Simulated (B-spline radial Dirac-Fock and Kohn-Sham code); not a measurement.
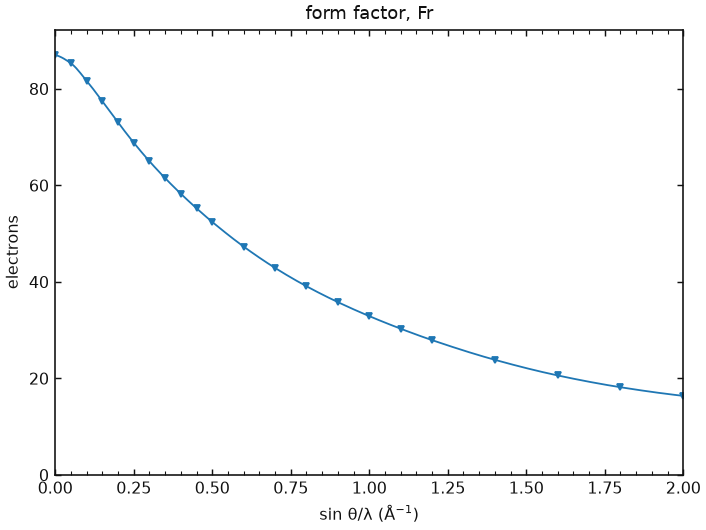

The X-ray form factor f against sin θ/λ. System: neutral Fr in the configuration [Rn] 7s1. Method: the spherical Dirac–Fock density (average of configuration) (computed with a radial B-spline solver).

**What is f at sin θ/λ = 1.00 Å⁻¹?**

32.9 electrons.

**Where has f fallen to half its forward value?**

Near sin θ/λ = 0.69 Å⁻¹.

**How many electrons does the species have?**

87, the value of f at zero angle.
